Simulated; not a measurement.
**CdCl2 (model cell, started as fluorite): phonon inputs changed**

Wanted: the effect of changed and faulty phonon settings on CdCl2 (model cell, started as fluorite).

Method: DFT LDA, scalar-relativistic, plane waves, PAW.

The structure was built from a prototype and need not be the compound's stable phase.

## (1) The starting structure

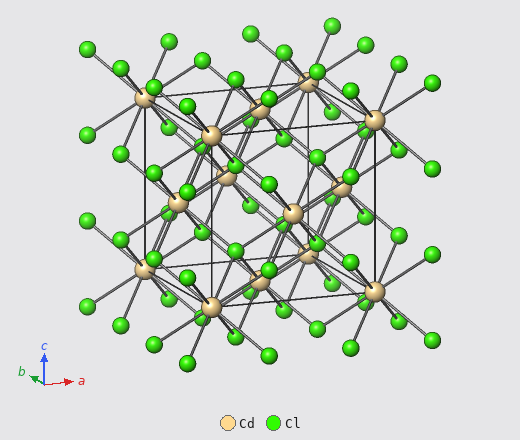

Start, viewed slightly off an axis; cadmium orange, chlorine green. This picture shows the conventional cell, with its axes. Some periodic images of atoms are drawn too.

## (2) Linear response at the zone centre

The cell comes from relaxations at this level that are not shown. The zone centre comes first: it holds the modes that light can see, as far as symmetry allows. The response to a homogeneous field gives the Born charges and the dielectric tensor, and its change with displacement the Raman tensors.

Input file input.yaml:

```yaml
crystal:
  lattice:
    - [0.0, 3.184284309, 3.184284309]
    - [3.184284309, 0.0, 3.184284309]
    - [3.184284309, 3.184284309, 0.0]
  atoms:
    - { symbol: Cd, position: [0.0, 0.0, 0.0] }
    - { symbol: Cl, position: [0.25, 0.25, 0.25] }
    - { symbol: Cl, position: [0.75, 0.75, 0.75] }
kpoints:
  mp_grid: { grid: [8, 8, 8] }
hamiltonian:
  xc: lda
scf:
  occupations: { method: fixed }
output:
  eigenvalues: true
phonons:
  method: dfpt
  dielectric: true
  rigid_motions: translations
  raman: true
```

The run is started by

```
dft run input.yaml --threads 4 --pin off --max-ram 7168MiB --backend cpu --events-out ev --progress --plain --runs-dir out
```

Numbers of over 12 decimals in the logs are rounded to 6 here.

What it wrote:

```text
Engine: dft, x86_64-unknown-linux-gnu
Pseudopotentials: kind: paw
Pseudopotential: Cd, paw, valence charge 20, recommended cutoff 420 eV (normal), Cd.paw
Pseudopotential: Cl, paw, valence charge 7, recommended cutoff 420 eV (normal), Cl.paw
Functional definition: SPW92
  exchange = slater_x
  correlation = pw_c
Crystal: 3 atoms, lattice volume = 64.575 Å³
Basis set: ecut = 420 eV, 1243 PW (Γ), exchange–correlation on 64×64×64 points (8 copies of the dense FFT grid, shifted against one another)
Bands: 21, of which v1, the nominal top of the filled ones, is band 17 counted from 1 (16 counted from 0)
Symmetry: 48 space group operations
k-points: 95 of 512 (irreducible under 4 space group operations, time reversal used)
Non-local potential: Cd, projectors of the file, l = 0: 3, l = 1: 2, l = 2: 2, l = 3: 1
Non-local potential: Cl, projectors of the file, l = 0: 2, l = 1: 2, l = 2: 2
PAW form: soft (Blöchl's): semilocal exchange-correlation on the pseudo side does not see the compensation charge
PAW frozen core: Cd, regenerated for the run's functional, and the local potential with it (the file was generated under x = pbe(κ = 0.804, μ = 0.219515), c = pbe(β = 0.066725))
PAW frozen core: Cl, regenerated for the run's functional, and the local potential with it (the file was generated under x = pbe(κ = 0.804, μ = 0.219515), c = pbe(β = 0.066725))
PAW one-centre angular grid: Cd, 590 points (default); XC on 64 Gauss nodes
PAW one-centre angular grid: Cl, 110 points (default); XC on 64 Gauss nodes
Initial density: superposition of atomic densities (neutral atoms: chi_scale 0, normalization atom), corrected by the library's trained network
Initial wavefunctions: pseudopotential atomic-orbital guess
Functional: x = slater, c = lda
SCF iter   1: F=—  HF=-10208.612549 eV  |F-HF|=—  |Δ(HF+E_count)|=         —  Δρ=8.80e-3  dr2=3.99e-2  ethr=1.77e-3  ⟨swp⟩=4.9  Hψ=7438  notcnv=0  defer=152
preconditioner: auto → none  [insulator: Δε(μ)=1.335 eV  Ē_g=12.311 eV  n_scr=14 (ndim 8)  ℏωp=23.6 eV  f_vac=0.090  ε∞_Penn≈4.7]
SCF iter   2: F=—  HF=-10208.599786 eV  |F-HF|=—  |Δ(HF+E_count)|=   1.28e-2  Δρ=3.02e-3  dr2=2.46e-3  ethr=1.17e-4  ⟨swp⟩=2.0  Hψ=3989  notcnv=0  defer=188
SCF iter   3: F=—  HF=-10208.599054 eV  |F-HF|=—  |Δ(HF+E_count)|=   7.32e-4  Δρ=1.10e-3  dr2=3.42e-4  ethr=7.25e-6  ⟨swp⟩=2.0  Hψ=2187  notcnv=0  defer=188
SCF iter   4: F=—  HF=-10208.598956 eV  |F-HF|=—  |Δ(HF+E_count)|=   9.74e-5  Δρ=1.26e-4  dr2=8.36e-6  ethr=1.01e-6  ⟨swp⟩=2.0  Hψ=3234  notcnv=0  defer=28
SCF iter   5: F=—  HF=-10208.598941 eV  |F-HF|=—  |Δ(HF+E_count)|=   1.48e-5  Δρ=3.18e-5  dr2=5.34e-7  ethr=2.46e-8  ⟨swp⟩=2.0  Hψ=3438  notcnv=0  defer=1
SCF iter   6: F=—  HF=-10208.598939 eV  |F-HF|=—  |Δ(HF+E_count)|=   1.87e-6  Δρ=6.05e-6  dr2=8.07e-9  ethr=1.57e-9  ⟨swp⟩=2.1  Hψ=2686  notcnv=0  defer=1
SCF iter   7: F=—  HF=-10208.598939 eV  |F-HF|=—  |Δ(HF+E_count)|=   1.71e-9  Δρ=8.19e-7  dr2=1.54e-10  ethr=2.37e-11  ⟨swp⟩=2.3  Hψ=3072  notcnv=0  defer=1
SCF iter   8: F=-10208.598939 eV  HF=-10208.598939 eV  |F-HF|=0.00e0  |Δ(HF+E_count)|=  3.27e-11  Δρ=5.75e-8  dr2=2.22e-12  ethr=1.00e-12  ⟨swp⟩=7.2  Hψ=10334  notcnv=0
SCF 1 converged in 8 iterations: F = -10208.598939 eV  dr2 = 2.22e-12
  greatest PAW one-centre occupation: 1.000 electrons in one spin orbital (limit 2), on the Cd atom at site 0 (counted from 0), in its partial waves of l = 0
DFPT response loops at Γ: preconditioner auto → none (the input reference at scf.mixing.eps_inf says where Resta's filter doesn't serve); β = 0.50; Broyden in place of MSR1
── the response to a field inside a basis, on 8×8×8 k-points: an SCF that follows is theirs, and a resumed run solves both again ──
Bands: 18, of which v1, the nominal top of the filled ones, is band 17 counted from 1 (16 counted from 0)
k-points: 60
Initial density: handed on by an earlier stage of this run
Initial wavefunctions: pseudopotential atomic-orbital guess (no wavefunctions were taken with the density)
Eigensolver: Dense (60 Hₖ)
SCF iter   1: F=—  HF=-10208.592423 eV  |F-HF|=—  |Δ(HF+E_count)|=         —  Δρ=1.97e-4  dr2=3.74e-6  ethr=1.00e-1
preconditioner: auto → none  [insulator: Δε(μ)=1.579 eV  Ē_g=9.280 eV  n_scr=14 (ndim 8)  ℏωp=23.6 eV  f_vac=0.089  ε∞_Penn≈7.4]
SCF iter   2: F=—  HF=-10208.592423 eV  |F-HF|=—  |Δ(HF+E_count)|=   3.60e-7  Δρ=9.44e-5  dr2=1.01e-6  ethr=1.10e-8
SCF iter   3: F=—  HF=-10208.592424 eV  |F-HF|=—  |Δ(HF+E_count)|=   3.95e-7  Δρ=2.42e-5  dr2=3.04e-7  ethr=2.96e-9
SCF iter   4: F=—  HF=-10208.592424 eV  |F-HF|=—  |Δ(HF+E_count)|=   1.13e-7  Δρ=2.95e-6  dr2=2.38e-9  ethr=8.95e-10
SCF iter   5: F=—  HF=-10208.592424 eV  |F-HF|=—  |Δ(HF+E_count)|=  5.28e-11  Δρ=7.30e-7  dr2=1.38e-10  ethr=7.01e-12
SCF iter   6: F=-10208.592424 eV  HF=-10208.592424 eV  |F-HF|=1.82e-12  |Δ(HF+E_count)|=  9.09e-12  Δρ=1.06e-7  dr2=3.20e-12  ethr=1.00e-12
SCF 1 converged in 6 iterations: F = -10208.592424 eV  dr2 = 3.20e-12
DFPT response loops at Γ: mixed as the last ones told, above
DFPT response loops at Γ: mixed as the last ones told, above
SCF converged after 8 iterations
Free energy (F): -10208.598939 eV
Harris-Foulkes:  -10208.598939 eV  (|F-HF|=0.00e0)
Internal energy: -10208.598939 eV  (E = F + TS)
E sigma→0 (E₀):  -10208.598939 eV
Fermi energy:    6.325396 eV
--- Per-component energies (eV) ---
  E_band       = -512.377868
  E_kinetic    = 828.035206
  E_local      = -4250.906664  (includes V_loc(G=0)·N_el)
  E_nonlocal   = 103.761604
  E_hartree    = 1905.401069
  E_xc         = -386.646133
  E_vxc        = -463.346572  (∫ρ·V_xc dr)
  E_paw        = -5199.675322  (= ΣΔE_a)
  E_vpaw       = -540.723869  (= ΣTr[D̂ρ^β])
  E_aug_tail   = 0.000211  (compensation charges beyond the density's cutoff)
  E_ewald      = -3209.716463
  E_core_change = 1.147552  (= ΣΔE_core)
  E_smearing   = -0.000000  (= −TS)
  E_closure    = 0.000000  (closes the sum)
  Σ components = -10208.598939   (vs F -10208.598939, Δ=0.00e0)
--- Band table (eV; the first three rows and the last of 95) ---
  k-point 0: bands = [... 13 lower, 4.2877, 5.2593, 5.2593, 5.2593, 7.7688, 11.7337, 11.7337, 11.7337]
  k-point 1: bands = [... 13 lower, 4.2244, 4.8976, 5.1859, 5.1859, 8.4195, 11.8277, 12.0001, 12.0001]
  k-point 2: bands = [... 13 lower, 4.0697, 4.3654, 5.0205, 5.0205, 9.4408, 12.3665, 12.7325, 12.7325]
  k-point 94: bands = [... 13 lower, 4.0916, 4.0916, 6.0288, 6.3254, 9.8762, 13.3646, 14.4330, 14.4330]
--- Phonons (Γ-DFPT): 2 representative perturbations + reference, on 95 of 512 k-points (Σ response iterations 6) ---
  k mesh reduced under 4 symmetry operations, with k and −k counted as one. Each operation leaves every solved perturbation unchanged. A smaller set is not considered because the run solves the response to a homogeneous field
  ASR residual: 9.779e-5 → 0.000e0 eV/Å²; symmetrization residual: 1.043e-5 eV/Å²
  ASR residual per site (eV/Å²): 9.78e-5 1.91e-5 1.91e-5
  Γ frequencies (cm⁻¹): 0.00 0.00 0.00 105.06 105.06 105.06 207.20 207.20 207.20
  ε∞ (high-frequency dielectric tensor):
        4.591034    -0.000000     0.000000
       -0.000000     4.591034    -0.000000
        0.000000    -0.000000     4.591034
  ε⁰ (static dielectric tensor: ions relaxed, cell fixed):
       17.046362    -0.000000     0.000000
       -0.000000    17.046362     0.000000
        0.000000     0.000000    17.046362
  ε⁰ − ε∞ (ionic part):
       12.455328    -0.000000     0.000000
       -0.000000    12.455328     0.000000
        0.000000     0.000000    12.455328
  softest optical mode at Γ: 105.06 cm⁻¹; the repairs (sum rule, projections) moved no ω² at Γ by more than (0.98 cm⁻¹)²
  Born effective charges Z* (e; rows j = field, columns β = displacement):
    site 0:
         2.80073    0.00000    0.00000
        -0.00000    2.80073   -0.00000
        -0.00000    0.00000    2.80073
    site 1:
        -1.40036   -0.00000   -0.00000
         0.00000   -1.40036   -0.00000
         0.00000   -0.00000   -1.40036
    site 2:
        -1.40036    0.00000   -0.00000
         0.00000   -1.40036    0.00000
        -0.00000    0.00000   -1.40036
  Z* charge neutrality: 1.378e-3 e pre-enforcement
  solved inside a basis spanned on kpoints, on 8×8×8 k-points transformed towards the longest dipole: ε∞ is read to err by 1.2e-2, Z* by 2.1e-2 e (field_mesh: kpoints solves on kpoints); Z* is corrected for what the basis lacks
  Raman tensors (in the event stream and the table raman_tensors.tsv): an entry may err by 1.6e-3 Å², one of the second-order susceptibility by 1.4e-19 pm/V (basis, points and sum rule); their sum over the sites missed zero by 8.882e-16 Å² ahead of its enforcement
  optical modes at Γ without the LO–TO term, one row a degenerate level:
      ω (cm⁻¹)  modes    IR ((D/Å)²/amu)  static Raman (Å⁴/amu)  depolarisation
        105.06      3            12.4869                 0.0000               —
        207.20      3             0.0000                74.7864           0.750
  optical modes at Γ + LO–TO along q̂ = [1.0000, 0.0000, 0.0000]:
      ω (cm⁻¹)  modes    IR ((D/Å)²/amu)  static Raman (Å⁴/amu)  depolarisation
        105.06      2             8.3246                 0.0000               —
        202.44      1             4.1623                 0.0000               —
        207.20      3             0.0000                74.7864           0.750
  optical modes at Γ + LO–TO along q̂ = [0.0000, 1.0000, 0.0000]:
      ω (cm⁻¹)  modes    IR ((D/Å)²/amu)  static Raman (Å⁴/amu)  depolarisation
        105.06      2             8.3246                 0.0000               —
        202.44      1             4.1623                 0.0000               —
        207.20      3             0.0000                74.7864           0.750
  optical modes at Γ + LO–TO along q̂ = [0.0000, 0.0000, 1.0000]:
      ω (cm⁻¹)  modes    IR ((D/Å)²/amu)  static Raman (Å⁴/amu)  depolarisation
        105.06      2             8.3246                 0.0000               —
        202.44      1             4.1623                 0.0000               —
        207.20      3             0.0000                74.7864           0.750
```

The job ended after 73 s (4 threads of Intel Xeon Platinum 8488C (Sapphire Rapids), shared host; peak memory 1.1 GiB; 4.7 min of CPU time).

Reading the cycles: dr2 is the Hartree energy of the density residual (eV), the measure of convergence; HF is the Harris–Foulkes estimate of the energy, which meets the free energy F at convergence.

This step gave:

* gap on the k-mesh: 1.443 eV
* volume per atom: 21.53 Å³
* sum-rule residual before enforcement: 9.78e-5 eV/Å²
* miss of the charge sum rule: 0.001378 e
* estimated error of the dielectric tensor: 0.01178
* estimated error of the Born charges: 0.02107 e
* point group: m-3m
* highest optical mode at the zone centre (no LO-TO term): 207.2 cm⁻¹
* lowest optical zone-centre mode: 105.1 cm⁻¹
* mean high-frequency dielectric constant: 4.591
* largest Born charge (third of the trace): 2.801 e
* mean static dielectric constant: 17.05
* top of the zone-centre spectrum with the field: 207.2 cm⁻¹

Without the LO-TO term. Patterns of degenerate modes are one choice out of their space. Modes at Γ, with each element's share of the kinetic energy:

| mode | frequency (cm⁻¹) | symmetry | Cd % | Cl % |
| --- | --- | --- | --- | --- |
| 1 | 0.0 | acoustic | 61 | 39 |
| 2 | 0.0 | acoustic | 61 | 39 |
| 3 | 0.0 | acoustic | 61 | 39 |
| 4 | 105.1 | T1u | 39 | 61 |
| 5 | 105.1 | T1u | 39 | 61 |
| 6 | 105.1 | T1u | 39 | 61 |
| 7 | 207.2 | T2g | 0 | 100 |
| 8 | 207.2 | T2g | 0 | 100 |
| 9 | 207.2 | T2g | 0 | 100 |

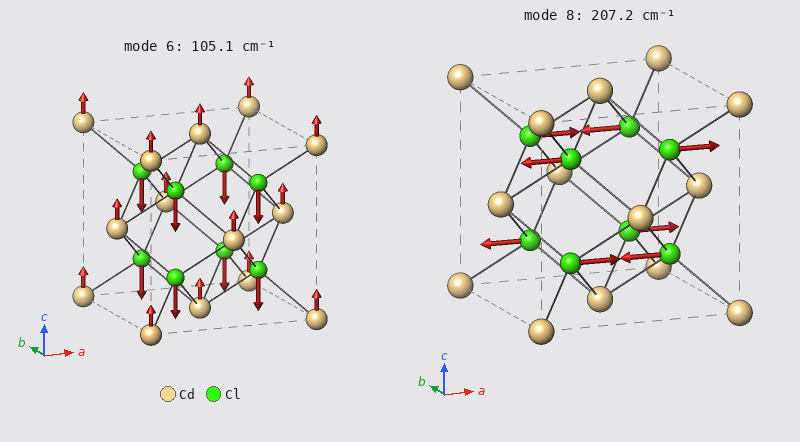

Displacement patterns of modes 6 and 8 at Γ; arrows are exaggerated. Some periodic images of atoms are drawn too.

Before it was imposed, the acoustic sum rule was missed by 9.8e-5 eV/Å² and the charge sum rule by 0.0014 e. Small misses are needed for a sound result but don't prove that mesh and cutoff are converged. The lowest optical mode is real, 105 cm⁻¹.

## (3) The dispersion

Stability and thermal properties need the whole zone. Linear response on a 4×4×4 q mesh gives force constants as far as a supercell of that size would, and the tensors from the zone-centre run are typed in so that the long-range dipole term is interpolated apart.

input.yaml, the sections that differ from step 2:

```yaml
phonons:
  method: dfpt
  qmesh: [4, 4, 4]
  temperatures: { t_max: 1000, t_step: 50 }
  qpath:
    path:
      - [[0.0, 0.0, 0.0], [0.5, 0.0, 0.5], [0.625, 0.25, 0.625]]
      - [[0.375, 0.375, 0.75], [0.0, 0.0, 0.0], [0.5, 0.5, 0.5], [0.5, 0.25, 0.75], [0.5, 0.0, 0.5]]
    npoints: 10
  non_analytic_term:
    high_frequency_dielectric_tensor: [[4.591, 0.0, 0.0], [0.0, 4.591, 0.0], [0.0, 0.0, 4.591]]
    born_effective_charges:
      - { species: Cd, tensor: [[2.8007, 0.0, 0.0], [0.0, 2.8007, 0.0], [0.0, 0.0, 2.8007]] }
      - { species: Cl, tensor: [[-1.4004, 0.0, 0.0], [0.0, -1.4004, 0.0], [0.0, 0.0, -1.4004]] }
      - { species: Cl, tensor: [[-1.4004, 0.0, 0.0], [0.0, -1.4004, 0.0], [0.0, 0.0, -1.4004]] }
    source: "zone-centre run at this cell"
# crystal, kpoints, hamiltonian, scf, output: as in step 2
```

What it wrote:

```text
Warning: phonons: the dynamical matrix that this run interpolates holds no multipole term above the dipole-dipole one, and a site of this crystal is no centre of inversion, so its interpolated transverse optical and acoustic branches and sound speeds can stay off near Gamma, and the density of states and the thermodynamics with them. What a run solves at a wave vector of phonons.qpoints, Gamma apart, where the deck admits one, is free of this, and under fd what a larger phonons.supercell samples
[...]
Crystal: 3 atoms, lattice volume = 64.575 Å³
Basis set: ecut = 420 eV, 1243 PW (Γ), exchange–correlation on 64×64×64 points (8 copies of the dense FFT grid, shifted against one another)
Bands: 21, of which v1, the nominal top of the filled ones, is band 17 counted from 1 (16 counted from 0)
Symmetry: 48 space group operations
k-points: 29 of 512
[...]
SCF iter   1: F=—  HF=-10208.612535 eV  |F-HF|=—  |Δ(HF+E_count)|=         —  Δρ=8.78e-3  dr2=3.98e-2  ethr=1.77e-3  ⟨swp⟩=4.9  Hψ=2273  notcnv=0  defer=44
[...]
SCF iter   8: F=-10208.598939 eV  HF=-10208.598939 eV  |F-HF|=1.82e-12  |Δ(HF+E_count)|=  1.27e-11  Δρ=7.60e-8  dr2=3.53e-12  ethr=1.00e-12  ⟨swp⟩=5.7  Hψ=3484  notcnv=0
SCF 1 converged in 8 iterations: F = -10208.598939 eV  dr2 = 3.53e-12
[...]
NSCF: frozen V_eff on 29 k-points
[...]
DFPT response loops at q = (0, 0, 0) (fractional): preconditioner auto → none (the input reference at scf.mixing.eps_inf says where Resta's filter doesn't serve); β = 0.50; Broyden in place of MSR1
[...]
SCF converged after 8 iterations
Free energy (F): -10208.598939 eV
[...]
Internal energy: -10208.598939 eV  (E = F + TS)
E sigma→0 (E₀):  -10208.598939 eV
Fermi energy:    6.325396 eV
[...]
--- Band table (eV; the first three rows and the last of 29) ---
  k-point 0: bands = [... 13 lower, 4.2877, 5.2593, 5.2593, 5.2593, 7.7688, 11.7337, 11.7337, 11.7337]
  k-point 1: bands = [... 13 lower, 4.2244, 4.8976, 5.1859, 5.1859, 8.4195, 11.8277, 12.0001, 12.0001]
  k-point 2: bands = [... 13 lower, 4.0697, 4.3654, 5.0205, 5.0205, 9.4408, 12.3665, 12.7325, 12.7325]
  k-point 28: bands = [... 13 lower, 4.0916, 4.0916, 6.0288, 6.3254, 9.8762, 13.3646, 14.4330, 14.4330]
--- Phonons (Γ-DFPT): 2 representative perturbations + reference (Σ response iterations 6) ---
  ASR residual: 1.108e-4 → 0.000e0 eV/Å²; symmetrization residual: 1.363e-5 eV/Å²
  ASR residual per site (eV/Å²): 1.11e-4 2.65e-5 2.65e-5
  Γ frequencies (cm⁻¹): 0.00 0.00 0.00 105.06 105.06 105.06 207.20 207.20 207.20
--- Phonons (arbitrary-q DFPT): 8 irreducible q on the 4×4×4 mesh ---
  q = [0.0000, 0.0000, 0.0000] (star 1, of the zone-centre solve; hermiticity 8.42e-6, symmetrization 2.43e-12): 0.00 0.00 0.00 105.06 105.06 105.06 207.20 207.20 207.20
  q = [0.0000, 0.0000, 0.2500] (star 8, 2 solved perturbations on 288 of 512 k-point pairs; hermiticity 3.62e-6, symmetrization 3.80e-12): 44.88 44.88 68.04 126.49 126.49 186.86 199.39 199.39 210.33
[...]
q = [0.0000, 0.2500, 0.2500] (star 6, 4 solved perturbations in 528 linear systems a pass and spin channel, the states on 164 of 512 k-point pairs; hermiticity 3.45e-6, symmetrization 7.80e-13): -50.86 -50.86 73.16 73.16 110.68 121.15 227.09 227.09 230.50
[...]
sum rule: each row above includes the acoustic sum rule's correction from the zone centre's row sums; it moved no ω² by more than (0.52 cm⁻¹)²
  mesh force constants: q→R imaginary residual 1.08e-17; ASR residual 1.108e-4 → 0.000e0 eV/Å²; symmetrization residual 3.109e-15 eV/Å²
  interpolated dispersion: 63 rows × 9 modes
  density of states and harmonic sums: on the 20×20×20 q-mesh, interpolated from the force constants of a 4×4×4 supercell (with the dipole–dipole term of supplied tensors)
  largest difference from the sums on the solved wave vectors: F 2.18e-2 eV, S 3.11e-5 and C_V 9.59e-6 eV/K
  zero-point energy: 0.068705 eV/cell   skipped modes (ω ≤ 0): 320, of them read as no rigid motion or as one in doubt: 317 (1.232e0 modes/cell left out, lowest -149.42 cm⁻¹)   left out of the sums: 1.37e-1 of the cell's modes: C_V's classical limit lies that fraction below 3 k_B per atom; for a crystal, a wire or a layer, F and S can be off by more, and a phonons.interpolated_qmesh denser along its periods is the remedy for the sampling
```

Elapsed: 1.7 min, on 4 threads; peak memory 1.7 GiB.

Numbers from this step:

```yaml
sum_rule_residual_before_enforcement: 1.11e-4 eV/Å²
lowest_frequency_on_the_path: -149.4 cm⁻¹
highest_frequency_on_the_path_or_at_a_solved_wavevector: 265.0 cm⁻¹
lowest_mode_on_the_q_mesh_acoustic_modes_at_gamma_apart: -149.4 cm⁻¹
```

Frequencies (cm⁻¹) solved at each irreducible wavevector; negative means imaginary. Frequencies by wavevector, by row:

```
q in reciprocal lattice units  star  mode 1  mode 2  mode 3  mode 4  mode 5  mode 6  mode 7  mode 8  mode 9
                        0 0 0     1       0       0       0   105.1   105.1   105.1   207.2   207.2   207.2
                     0 0 0.25     8    44.9    44.9      68   126.5   126.5   186.9   199.4   199.4   210.3
                     0 0 -0.5     4    52.2    52.2    99.6   162.9   162.9   179.1   179.1   182.1   200.7
                  0 0.25 0.25     6   -50.9   -50.9    73.2    73.2   110.7   121.2   227.1   227.1   230.5
                  0 0.25 -0.5    24   -74.7      38    62.2    68.7    79.7   117.3   225.1   226.9   247.7
                 0 0.25 -0.25    12   -88.5    52.6    76.3    93.8   143.8   159.4   191.4     207   244.2
                  0 -0.5 -0.5     3  -149.4   -94.6   -94.6    49.7    49.7     132   242.1   242.1     265
              0.25 -0.5 -0.25     6  -126.9  -119.4    50.4    91.5    91.5   173.6   173.6   253.2   257.1
```

Symmetry leaves 8 wavevectors to solve. The lowest mode among them, the acoustic zeros apart, lies at q = (0, -0.5, -0.5) and is imaginary, 149.4i cm⁻¹, so the energy falls along it.

(Continued in part 2 of 3.)

[Logs are printed without paths, hosts, clocks, repeated set-up lines and the standing remarks that a program may print on its own settings, such as how far it seeks lower states.]

[Hosts, paths, dates, database ids (printed as entryN), source tags and the programs' standing remarks are cut or masked in the printed files.]
